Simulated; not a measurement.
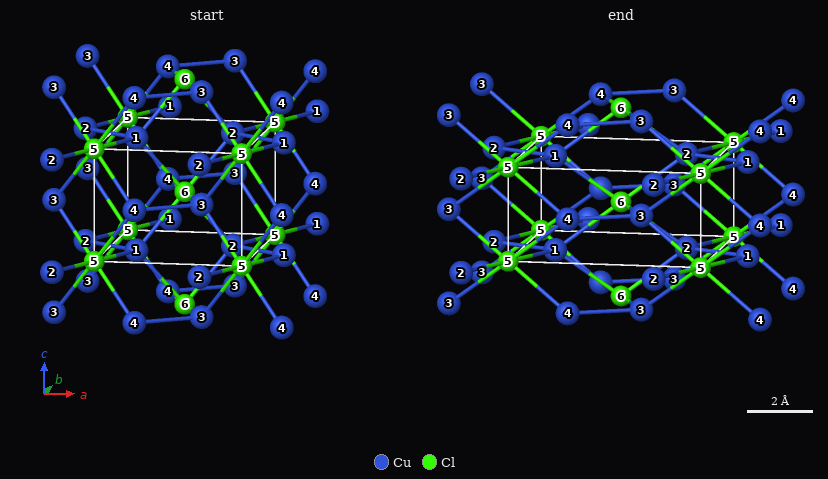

The structure of crystalline Cu2Cl (built on the marcasite_58 type) (coarse preliminary run) before (left) and after (right) a relaxation, at one scale.

The picture is a ball-and-stick view of the cell of the calculation, seen slightly off an axis.

Case: marcasite type (Pnnm, No. 58).

Theory: DFT PBE, scalar-relativistic, plane waves, PAW. Settings: plane-wave cutoff 420 eV; k-point mesh 4 × 4 × 6; occupations gaussian; smearing width 0.1 eV; no spin polarisation; cell and atoms relaxed; force threshold 0.04 eV/Å; at most 70 steps.

> Summarise the run.

After 13 accepted moves (17 points after the start) the energy has fallen by 0.871 eV per cell of the calculation. Largest force component: 0.34 eV/Å at the start, 0.004 eV/Å at the end. The pressure goes from 9.58 to 0.01 GPa. The line search rejected the trial step at point 7 of the run, counted from 0. The SCF was repeated 3 times at an unchanged geometry on a basis and grid sized afresh for the cell, which shifted the energy by 55.0 meV per cell of the calculation at most. The largest moves relative to the cell, 0.21 Å, are those of Cu1, Cu2, Cu3 and Cu4. Cu1 goes along [−1 1 0]. Cl stays in place. Cell: a 4.657 → 6.081 Å (+30.6 %), b 5.684 → 5.608 Å (−1.3 %), c 3.549 → 2.968 Å (−16.4 %). Volume +7.7 %. Some distances before and after: Cu1–Cl6 2.360 → 2.528 Å, Cu1–Cl5 2.346 → 2.505 Å, Cu1–Cu2 2.321 → 2.385 Å. Among the angles between lasting bonds that change: Cu1–Cl6–Cu2 82.5° → 108.1°, Cu1–Cl6–Cu1 97.5° → 71.9°, Cl6–Cu2–Cl6 97.5° → 71.9°. The space group stays Pnnm (No. 58). The run took 3.2 min on 1 thread of Arm Neoverse V2 (shared host), peak memory 0.45 GiB.
